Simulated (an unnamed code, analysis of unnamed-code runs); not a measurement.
**Vibrations at H_Cl in LiCl (Fm-3m)**

Aim: the vibrational modes that H_Cl brings to LiCl (Fm-3m) at charge 0. Model: a cell of 64 host atoms with 1 Cl taken out and 1 H put in, relaxed beforehand.

Main program and level: unnamed code; plane-wave PAW DFT, PBE; finite-displacement force constants among the atoms nearest to a defect, the others at rest.

## Step 1: Starting point

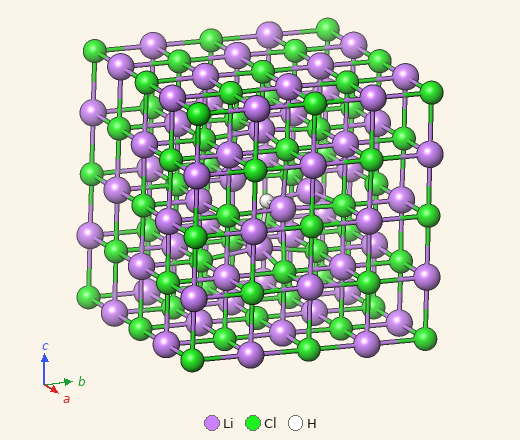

Start, viewed slightly off an axis; lithium purple, chlorine green, hydrogen white. Some periodic images of atoms are drawn too.

The cell holds 64 atoms: 32 Li, 31 Cl and 1 H. Cell: a = 10.296 Å, b = 10.296 Å, c = 10.296 Å, α = 90.0°, β = 90.0°, γ = 90.0°. It derives from LiCl (space group Fm-3m). Nearest the centre at fractional (0.250, 0.500, 0.500): H31 at 0.37 Å, Li57 at 2.19 Å, Li28 at 2.20 Å, Li19 at 2.20 Å, Li27 at 2.71 Å, Li12 at 2.71 Å, Li25 at 2.72 Å, Cl16 at 3.58 Å.

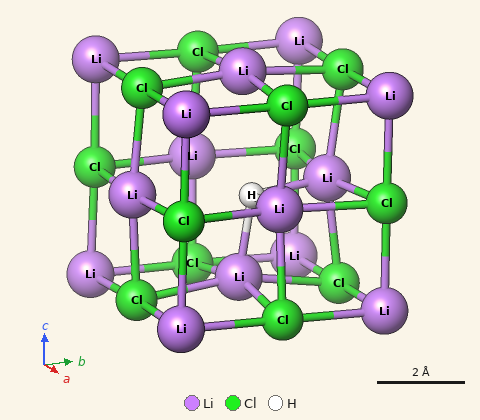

The atoms within 5 Å of the centre.

The cell's shortest repeat is 10.3 Å.

## Step 2: Vibrational modes, charge 0

Displacing only the atoms next to the defect is far cheaper than the whole cell and serves for modes that stay there; each atom costs up to six self-consistent solves.

The 7 atoms nearest to the defect's starting centre are displaced in turn, the others stay at rest.

The input, phon.q0/input.yaml:

```yaml
crystal:
  lattice:
    - [10.29599411, 0.0, 0.0]
    - [0.0, 10.29599411, 0.0]
    - [0.0, 0.0, 10.29599411]
  atoms:
    - { symbol: Li, position: [0.00078337405, 0.00033402724, -0.00048513127] }
    - { symbol: Li, position: [0.00117204946, 0.25161427373, 0.25047922714] }
    - { symbol: Li, position: [0.25015737558, -0.0018074502, 0.25296983817] }
    - { symbol: Li, position: [0.24997232145, 0.25259564457, 0.00225183911] }
    - { symbol: Cl, position: [0.00061531824, 0.00059280813, 0.2501966204] }
    - { symbol: Cl, position: [0.00069500246, 0.25112788884, -0.00033568515] }
    - { symbol: Cl, position: [0.24985728291, 0.00080521957, -0.00094557822] }
    - { symbol: Cl, position: [0.2502521188, 0.25374340542, 0.25396505461] }
    - { symbol: Li, position: [0.00216016008, -0.00237805326, 0.49944263647] }
    - { symbol: Li, position: [0.00088820749, 0.25130445741, 0.74853172192] }
    - { symbol: Li, position: [0.24998179561, -0.00237990124, 0.74726895833] }
    - { symbol: Li, position: [0.24982318809, 0.23681732952, 0.49960354721] }
    - { symbol: Cl, position: [0.00070242017, 0.00018088678, 0.74872300698] }
    - { symbol: Cl, position: [0.00388209227, 0.25434046507, 0.49953672787] }
    - { symbol: Cl, position: [0.24938634704, 0.00036441145, 0.50002512291] }
    - { symbol: Cl, position: [0.24986767701, 0.25432088834, 0.74552658226] }
    - { symbol: Li, position: [0.00213222349, 0.50040917545, 0.00219989189] }
    - { symbol: Li, position: [0.00128303372, 0.74976699042, 0.25005149172] }
    - { symbol: Li, position: [0.25206501147, 0.50249140155, 0.28637316625] }
    - { symbol: Li, position: [0.25014567757, 0.7468804561, 0.00165612004] }
    - { symbol: Cl, position: [0.00330886206, 0.50067843889, 0.25397085851] }
    - { symbol: Cl, position: [0.00061430745, 0.74966284422, -0.00074256495] }
    - { symbol: Cl, position: [0.24938263777, 0.49983263843, -0.00050916838] }
    - { symbol: Cl, position: [0.25051656099, 0.74939911978, 0.25045091013] }
    - { symbol: Li, position: [-0.01376312405, 0.50024467473, 0.4996023459] }
    - { symbol: Li, position: [0.00118402727, 0.7493574314, 0.74822159612] }
    - { symbol: Li, position: [0.24981602224, 0.50024386765, 0.76305107461] }
    - { symbol: Li, position: [0.25207833117, 0.71345965348, 0.49734882377] }
    - { symbol: Cl, position: [0.00388313685, 0.50031193956, 0.74551343355] }
    - { symbol: Cl, position: [0.00331330423, 0.74588002719, 0.49916600863] }
    - { symbol: H, position: [0.27067806626, 0.52104072276, 0.47880956919] }
    - { symbol: Cl, position: [0.25025535288, 0.74588125995, 0.7461090412] }
    - { symbol: Li, position: [0.49916073803, 0.00060786849, -0.00073577466] }
    - { symbol: Li, position: [0.49936944412, 0.25170827112, 0.25005307426] }
    - { symbol: Li, position: [0.75018477243, 0.00061489322, 0.25025208365] }
    - { symbol: Li, position: [0.7498982685, 0.25122604387, -0.00048739663] }
    - { symbol: Cl, position: [0.49971959868, 0.00096280401, 0.24969199157] }
    - { symbol: Cl, position: [0.49922076328, 0.2510508943, -0.00073623392] }
    - { symbol: Cl, position: [0.75020228347, 0.00064352674, -0.00078928201] }
    - { symbol: Cl, position: [0.75015594243, 0.25105997657, 0.25019316023] }
    - { symbol: Li, position: [0.49642229407, -0.00181093435, 0.49924184334] }
    - { symbol: Li, position: [0.49892984966, 0.25159899507, 0.74824877957] }
    - { symbol: Li, position: [0.74990838759, 0.00034217675, 0.74863463057] }
    - { symbol: Li, position: [0.74716154819, 0.2525694014, 0.49944289571] }
    - { symbol: Cl, position: [0.49922507094, 0.00059559717, 0.74879531405] }
    - { symbol: Cl, position: [0.49545984093, 0.25372880851, 0.49916666373] }
    - { symbol: Cl, position: [0.75037138307, 0.0008021551, 0.49955349133] }
    - { symbol: Cl, position: [0.74974823824, 0.25112909188, 0.74872303235] }
    - { symbol: Li, position: [0.49642134515, 0.50061664843, 0.00166082166] }
    - { symbol: Li, position: [0.49985576605, 0.75031671739, 0.24953893127] }
    - { symbol: Li, position: [0.74772534025, 0.50061966692, 0.25294490118] }
    - { symbol: Li, position: [0.75016300174, 0.74960952022, -0.00075343159] }
    - { symbol: Cl, position: [0.49895309703, 0.50095847491, 0.25044404155] }
    - { symbol: Cl, position: [0.49971616417, 0.75016156021, -0.00111554585] }
    - { symbol: Cl, position: [0.75037435155, 0.50030010186, -0.00095332586] }
    - { symbol: Cl, position: [0.75051906826, 0.75016181223, 0.24970028084] }
    - { symbol: Li, position: [0.46310432985, 0.5025287373, 0.49732780631] }
    - { symbol: Li, position: [0.49937418457, 0.74980969803, 0.74815408826] }
    - { symbol: Li, position: [0.74712952508, 0.50041088625, 0.74727784658] }
    - { symbol: Li, position: [0.74773567633, 0.74691875138, 0.49924169634] }
    - { symbol: Cl, position: [0.49545440357, 0.50069401961, 0.74613437705] }
    - { symbol: Cl, position: [0.49894884088, 0.74939489401, 0.49890365741] }
    - { symbol: Cl, position: [0.74986669696, 0.4998247961, 0.50002332268] }
    - { symbol: Cl, position: [0.75015420316, 0.74965850579, 0.74879024971] }
  host:
    repeats: [2, 2, 2]
    atoms:
      - { symbol: Li, position: [0.0, 0.0, 0.0] }
      - { symbol: Li, position: [0.0, 0.5, 0.5] }
      # ... 6 more atoms of the perfect host
basis:
  ecutwfc: 420
  xc_grid: 2
hamiltonian:
  xc: pbe
kpoints:
  mp_grid: { grid: [1, 1, 1] }
scf:
  occupations: { method: fermi_dirac, width: 0.01 }
  max_iter: 60
output: {}
checkpoint:
  read: "../q0.relax_smeared.run"
  write: "../phon.q0.run"
  compress: false
  write_wavefunctions: false
  write_every: 100000
phonons:
  supercell: [1, 1, 1]
  displaced_sites: [11, 18, 24, 26, 27, 30, 56]
```

Launch:

```
dft run input.yaml --threads 4 --pin off --max-ram 7536MiB --backend cpu --events-out ev --progress --plain --runs-dir out
```

Numbers of over 12 decimals in the logs are rounded to 6 here.

The program printed:

```text
[... repeated set-up lines and file paths are left out, and long positions are rounded to six places ...]
Engine: dft, aarch64-unknown-linux-gnu
Pseudopotentials: kind: paw
Pseudopotential: Li, paw, valence charge 3, recommended cutoff 420 eV (normal), Li.paw
Pseudopotential: Cl, paw, valence charge 7, recommended cutoff 420 eV (normal), Cl.paw
Pseudopotential: H, paw, valence charge 1, recommended cutoff 420 eV (normal), H.paw
Functional definition: PBE
  parameter kappa = 0.804
  parameter beta = 0.066725
  exchange = pbe_x(kappa = kappa, mu = beta*pi^2/3)
  correlation = pbe_c(beta = beta)
Crystal: 64 atoms, lattice volume = 1091.453 Å³
Basis set: ecut = 420 eV, 21367 PW (Γ), exchange–correlation on 144×144×144 points (8 copies of the dense FFT grid, shifted against one another)
Bands: 221, of which v1, the nominal top of the filled ones, is band 157 counted from 1 (156 counted from 0)
Symmetry: 1 space group operations
k-points: 1
Non-local potential: Li, projectors of the file, l = 0: 3, l = 1: 2, l = 2: 1
Non-local potential: Cl, projectors of the file, l = 0: 2, l = 1: 2, l = 2: 2
Non-local potential: H, projectors of the file, l = 0: 2, l = 1: 1
PAW form: soft (Blöchl's): semilocal exchange-correlation on the pseudo side does not see the compensation charge
PAW one-centre angular grid: Li, 110 points (default); XC on 64 Gauss nodes
PAW one-centre angular grid: Cl, 110 points (default); XC on 64 Gauss nodes
PAW one-centre angular grid: H, 110 points (default); XC on 64 Gauss nodes
Initial density: read from a saved state, or passed on in memory by an earlier SCF of this step, an earlier step, the calling program or the single point that the run made first
Initial wavefunctions: those read from a saved state, or passed on in memory by an earlier step or the calling program
Functional: x = pbe(κ = 0.804, μ = 0.219515), c = pbe(β = 0.066725)
iter 1 solved again at ethr=9.97e-12 eV; its pass at ethr=3.10e-3 eV (dr2=3.13e-8 eV) is discarded
SCF iter   1: F=—  HF=-40143.412983 eV  |F-HF|=—  |Δ(HF+E_count)|=         —  Δρ=1.53e-6  dr2=2.88e-8  ethr=9.97e-12  ⟨swp⟩=1.0  Hψ=615  notcnv=0
preconditioner: auto → Resta (q_TF=auto, 2.217 Å⁻¹)  ε∞=2.9  [insulator: Δε(μ)=5.494 eV  Ē_g=12.890 eV  σ=0.010 eV  W_gap=1.00  n_scr=202 (ndim 8)  ℏωp=17.8 eV  f_vac=0.000  D(μ)=0.00/eV (n_scr^D=0)  ε∞_Penn≈2.9]
SCF iter   2: F=—  HF=-40143.412983 eV  |F-HF|=—  |Δ(HF+E_count)|=   1.35e-8  Δρ=8.07e-7  dr2=7.70e-9  ethr=9.16e-12  ⟨swp⟩=3.0  Hψ=379  notcnv=0
SCF iter   3: F=—  HF=-40143.412983 eV  |F-HF|=—  |Δ(HF+E_count)|=   8.87e-9  Δρ=1.90e-7  dr2=5.12e-10  ethr=2.45e-12  ⟨swp⟩=2.0  Hψ=315  notcnv=0
SCF iter   4: F=-40143.412983 eV  HF=-40143.412983 eV  |F-HF|=0.00e0  |Δ(HF+E_count)|=  4.58e-10  Δρ=2.78e-8  dr2=8.99e-12  ethr=1.00e-12  ⟨swp⟩=3.0  Hψ=674  notcnv=0
SCF 1 converged in 4 iterations: F = -40143.412983 eV  dr2 = 8.99e-12
[...]
SCF 2 converged in 9 iterations: F = -40143.412977 eV  dr2 = 1.02e-12
[...]
SCF 3 converged in 10 iterations: F = -40143.412978 eV  dr2 = 6.32e-13
[...]
SCF 4 converged in 9 iterations: F = -40143.412984 eV  dr2 = 6.45e-13
[...]
SCF 5 converged in 10 iterations: F = -40143.412972 eV  dr2 = 6.35e-13
[...]
SCF 6 converged in 8 iterations: F = -40143.412978 eV  dr2 = 2.67e-12
[...]
SCF 7 converged in 10 iterations: F = -40143.412978 eV  dr2 = 5.63e-13
[...]
SCF 8 converged in 9 iterations: F = -40143.412978 eV  dr2 = 3.98e-13
[...]
SCF 9 converged in 10 iterations: F = -40143.412978 eV  dr2 = 5.63e-13
[...]
SCF 10 converged in 9 iterations: F = -40143.412978 eV  dr2 = 8.59e-13
[...]
SCF 11 converged in 10 iterations: F = -40143.412978 eV  dr2 = 6.55e-13
[...]
SCF 12 converged in 9 iterations: F = -40143.412972 eV  dr2 = 4.53e-13
[...]
SCF 13 converged in 10 iterations: F = -40143.412984 eV  dr2 = 6.69e-13
[...]
SCF 14 converged in 9 iterations: F = -40143.412980 eV  dr2 = 1.29e-12
[...]
SCF 39 converged in 10 iterations: F = -40143.412970 eV  dr2 = 6.92e-13
[...]
SCF 40 converged in 9 iterations: F = -40143.412978 eV  dr2 = 4.42e-13
[...]
SCF 41 converged in 10 iterations: F = -40143.412978 eV  dr2 = 6.73e-13
[...]
SCF 42 converged in 8 iterations: F = -40143.412978 eV  dr2 = 2.56e-12
[...]
SCF 43 converged in 10 iterations: F = -40143.412978 eV  dr2 = 6.36e-13
SCF converged after 4 iterations
Free energy (F): -40143.412983 eV
Harris-Foulkes:  -40143.412983 eV  (|F-HF|=0.00e0)
Internal energy: -40143.412983 eV  (E = F + TS)
E sigma→0 (E₀):  -40143.412983 eV
Fermi energy:    4.995547 eV
--- Per-component energies (eV) ---
  E_band       = -3354.666660
  E_kinetic    = 5726.941213
  E_local      = -10513.676803  (includes V_loc(G=0)·N_el)
  E_nonlocal   = -179.217885
  E_hartree    = 3096.979606
  E_xc         = -3696.386952
  E_vxc        = -4267.248128  (∫ρ·V_xc dr)
  E_paw        = -21114.707939  (= ΣΔE_a)
  E_vpaw       = -315.426129  (= ΣTr[D̂ρ^β])
  E_aug_tail   = 0.001973  (compensation charges beyond the density's cutoff)
  E_ewald      = -13463.346196
  E_smearing   = -0.000000  (= −TS)
  E_closure    = 0.000000  (closes the sum)
  Σ components = -40143.412983   (vs F -40143.412983, Δ=0.00e0)
--- Forces (eV/Å), atoms counted from 1 ---
  atom   1  Li     0.00053284    -0.00018482     0.00022430
  atom   2  Li     0.00011921     0.00009906    -0.00000903
  [... 9 atoms left out ...]
  atom  12  Li    -0.00013996     0.00222651     0.00005333
  [... 3 atoms left out ...]
  atom  16  Cl    -0.00006598    -0.00070163     0.00089019
  [... 2 atoms left out ...]
  atom  19  Li     0.00083614     0.00084294     0.00110092
  [... 5 atoms left out ...]
  atom  25  Li     0.00310342    -0.00000021     0.00003414
  [... 1 atom left out ...]
  atom  27  Li    -0.00009818     0.00004200    -0.00241468
  atom  28  Li     0.00069316    -0.00092711    -0.00066331
  atom  29  Cl    -0.00100561    -0.00042083     0.00105286
  [... 1 atom left out ...]
  atom  31  H      0.00181983     0.00208332    -0.00233705
  [... 25 atoms left out ...]
  atom  57  Li    -0.00113758     0.00044483    -0.00050214
  [... 3 atoms left out ...]
  atom  61  Cl     0.00152464    -0.00148825     0.00212807
  [... 3 atoms left out ...]
  max |Σ_I F_I| component: 4.46e-4 eV/Å
--- Band table (eV) ---
  k-point 0: bands = ["-42.1252", "-42.1250", "-42.1250", "-42.1246", [... 213 left out ...] "11.5187", "11.5257", "11.5258", "11.5324"]
--- Phonons: 42 displaced members + reference (amplitude 0.0025 Å, Σ member SCF iterations 391) ---
  symmetry images taken by strict's conditions (phonons.symmetry_images: auto; settled by no image being taken that strict refuses)
  force constants formed among 7 of 64 sites (Li 11, Li 18, Li 24, Li 26, Li 27, H 30, Li 56); the other 57 at rest. The modes move the named sites alone.
  the frequencies, the zero-point energy and the sums are of the block with the acoustic sum rule laid on its rows. Row sums over every site: 1.2e-3 eV/Å² at the most
  transpose residual: 1.2e-5 eV/Å²
  largest component of a force at the reference: 3.1e-3 eV/Å on a named site, 2.7e-3 eV/Å on a site at rest
  frequencies among the named sites at Γ of the cell (cm⁻¹): 174.56 174.59 191.76 195.52 195.56 198.77 222.78 223.21 231.90 233.43 236.09 236.10 249.24 249.28 278.09 286.67 286.70 325.42 683.94 757.33 757.52
  unstable modes among the named sites: 0
  frequencies as built, with no sum rule (cm⁻¹): 174.68 174.69 191.79 195.53 195.57 198.81 222.75 223.22 231.92 233.36 236.04 236.04 249.23 249.26 278.03 286.66 286.70 325.46 683.95 757.36 757.54
  zero-point energy: 0.396033 eV/cell   skipped modes (ω ≤ 0): 0
  not written: the harmonic force-constant file, the file of eigenvectors (these modes' are written with the force constants), the density of states and the dispersion, which are of every site
```

Elapsed: 3.2 min, on 4 threads of Arm Neoverse V2, shared host; peak memory 1.1 GiB; 12 min of CPU time.

Frequencies (cm⁻¹): 175, 175, 192, 196, 196, 199, 223, 223, 232, 233, 236, 236, 249, 249, 278, 287, 287, 325, 684, 757, 758.

The highest modes, neighbours within 0.3 cm⁻¹ together, with the atoms that hold the largest share of the mass-weighted motion:

| mode (cm⁻¹) | modes | mostly on | share |
| --- | --- | --- | --- |
| 757 | 2 | H31 | 0.97 |
| 684 | 1 | H31 | 0.94 |
| 325 | 1 | 6 Li atoms | 0.99 |
| 287 | 2 | 6 Li atoms | 1.00 |
| 278 | 1 | 6 Li atoms | 1.00 |
| 249 | 2 | 6 Li atoms | 1.00 |
| 236 | 2 | 6 Li atoms | 1.00 |
| 233 | 1 | 6 Li atoms | 1.00 |

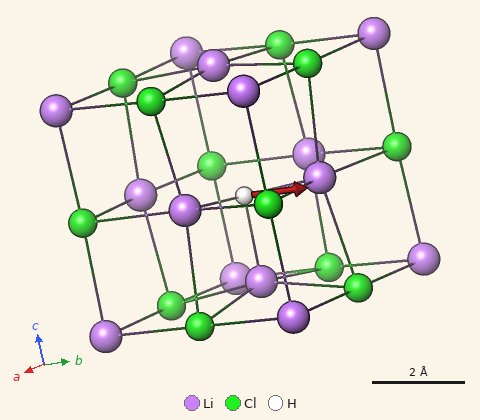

Displacements in the mode at 757 cm⁻¹; arrows are exaggerated.

The same force constants with one atom's mass changed (harmonic; one of equivalent atoms and modes; a selection: the three modes with most weight on each atom were tried, and rows pass where the shift fits the atom's share). 0.113 u is the muon, whose zero-point motion makes the harmonic value poor.

| atom | mass (u) | new mass (u) | mode (cm⁻¹) | with the new mass (cm⁻¹) | old over new |
| --- | --- | --- | --- | --- | --- |
| H31 | 1.008 | 0.113 | 758 | 2226 | 0.340 |
| H31 | 1.008 | 0.113 | 684 | 1992 | 0.343 |
| H31 | 1.008 | 2.014 | 758 | 546 | 1.388 |
| H31 | 1.008 | 2.014 | 684 | 500 | 1.368 |
| H31 | 1.008 | 3.016 | 758 | 455 | 1.665 |
| H31 | 1.008 | 3.016 | 684 | 425 | 1.608 |
| Li28 | 6.940 | 6.015 | 196 | 198 | 0.988 |
| Li57 | 6.940 | 6.015 | 192 | 194 | 0.988 |
| Li57 | 6.940 | 6.015 | 175 | 180 | 0.967 |

## Step 3: Outcome

```yaml
atoms_displaced: 7
highest_modes: 757 (2 modes), 684, 325, 287 (2 modes) cm⁻¹
highest_mode_lies_on: H31, share 0.97
```

What this shows: The highest mode among the displaced atoms lies at 757 cm⁻¹, with a share of 0.97 on H31. More than 3 % above the host's highest zone-centre mode (384 cm⁻¹, from a linear-response run of the host's unit cell, which may be at another functional or a lower cutoff, so it is good to some per cent) lie 757 cm⁻¹ (2 modes, H31), 684 cm⁻¹ (H31). A mode above the host's spectrum can't spread into the crystal, and holding atoms can only lower the highest mode, so that one is local unless the host has higher modes off the zone centre. In the relaxed cell the nearest neighbours of H31 are Li57 at 2.00 Å, Li28 at 2.00 Å and Li19 at 2.00 Å. Whether the electrons beyond those of H⁺ bind to the hydrogen or fill the cell's lowest conduction state wasn't tested here; in the second case these are the modes of H⁺ beside free electrons. Deuterium moves the 758 cm⁻¹ mode to 546 cm⁻¹, a ratio of 1.388 against √2 = 1.414 for a hydrogen on a fixed wall. Limits: harmonic modes at zero temperature, the far atoms held, one cell of 64 atoms sampled at the zone centre, and PBE's own bond lengths, which move frequencies by a few per cent.

[Logs are printed without paths, hosts, clocks, repeated set-up lines and the standing remarks that a program may print on its own settings, such as how far it seeks lower states.]

[Hosts, paths, dates, database ids (printed as entryN), source tags and the programs' standing remarks are cut or masked in the printed files.]

[For some hosts the program warned that the k-mesh of the response run may be too coarse for force constants and the static dielectric constant; such warnings are not shown here.]
